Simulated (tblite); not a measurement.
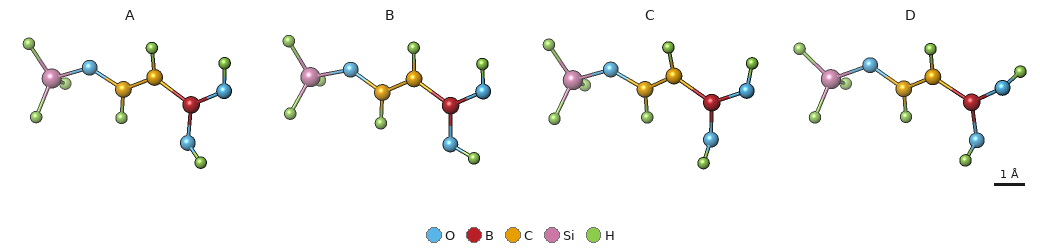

4 geometries from one relaxation of C$_{2}$H$_{7}$BO$_{3}$Si, in shuffled order. A ball-and-stick model, seen at a tilt.

Method: tblite 0.8.0, GFN2-xTB geometry optimisation, gas phase. 

> Put them in the order of the run, from the start to the converged end.

D, C, A, B. They are steps 0, 21, 38, 94, at +35.2 kcal/mol, +13.6 kcal/mol, +5.62 kcal/mol relative to the last. An H atom moves most after the best rigid fit: 0.96 Å. By element the largest moves are H 0.96 Å, O 0.40 Å, C 0.21 Å, B 0.13 Å, Si 0.07 Å. Near-neighbour distances that change, for instance: B–O 1.473 → 1.353 Å, O–Si 1.744 → 1.627 Å, B–O 1.444 → 1.366 Å, C–O 1.392 → 1.342 Å. Bond angles that change, for instance: C–O–Si 121.3° → 133.2°, B–O–H 105.1° → 115.9°, O–Si–H 109.8° → 99.3°. Groups turn about B–O by about 90°, B–O by about 90°. The energy falls by 35.2 kcal/mol in 94 geometry steps.

Timing: the GFN2-xTB geometry optimisation behind this (14 atoms in its input) took 0.45 s on one thread of Arm Neoverse V2, with a peak memory of 0.18 GiB. The host was shared with other jobs, which can slow a run.
